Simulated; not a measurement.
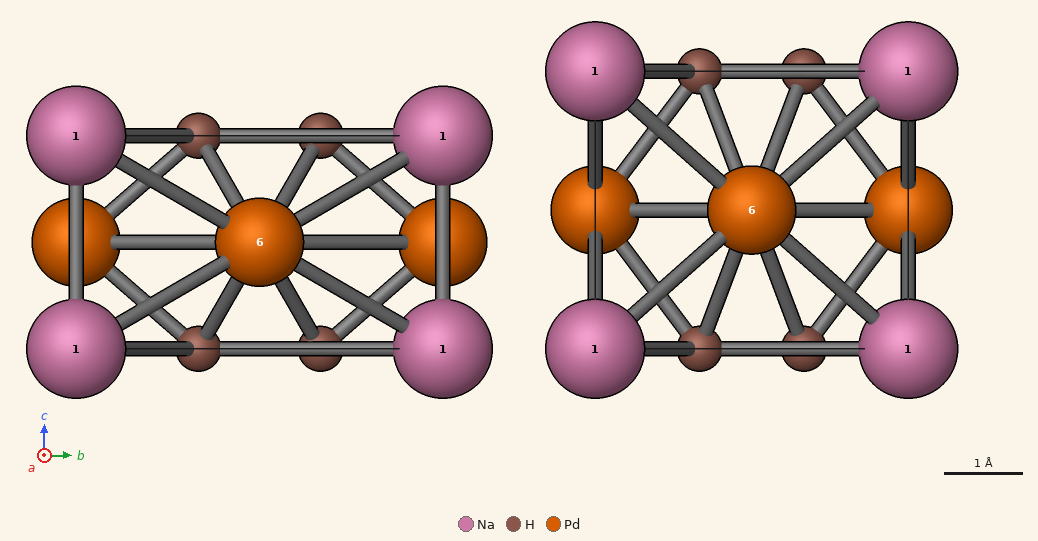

Two geometries of crystalline NaH₂Pd₃ (built on the LaAl3Pd2 type) (coarse preliminary run), drawn at one scale. One is the start of a relaxation, the other its converged end. Style: ball-and-stick. Shown: the cell of the calculation, along the a axis.

The calculation used an electronic-structure code, DFT PBE, scalar-relativistic, plane waves, PAW. (plane-wave cutoff 420 eV; k-point mesh 6 × 6 × 6; occupations gaussian; smearing width 0.1 eV; no spin polarisation; cell and atoms relaxed; force threshold 0.04 eV/Å; at most 70 steps)

Q: Which of the two is the end point?

A: The left one is the relaxed one. Case: LaAl3Pd2 type (P6/mmm, No. 191). Over 9 accepted moves (11 points after the start) the energy falls by 4.301 eV per cell of the calculation. All forces vanish by symmetry, so only the cell relaxes. Pressure: 34.32 GPa at the start and 0.08 GPa at the end. At 2 points the geometry stayed and the basis and grid were re-selected for the new cell (energy shift of 82.5 meV per cell of the calculation at most each time). No atom moves by more than 0.005 Å relative to the cell. The volume changes by +5.3 %, with a = b 4.692 → 5.495 Å (+17.1 %), c 3.601 → 2.765 Å (−23.2 %). Near-neighbour distances that change, for instance: Pd–Pd 3.601 → 2.765 Å, Na–Na 3.601 → 2.765 Å, H–Na 2.709 → 3.173 Å, Pd–Pd 2.346 → 2.748 Å. The space group stays P6/mmm (No. 191).

The PBE cell relaxation behind this (6 atoms in its input) needed 60 s (wall time) on one thread of Arm Neoverse V1, with a peak memory of 0.37 GiB. Launch command: `dft run input.yaml --threads 1 --pin off --max-ram 2560MiB --backend cpu --events-out ev --progress --plain --runs-dir out`. The host was shared, so the time is rough. The program was a development build.
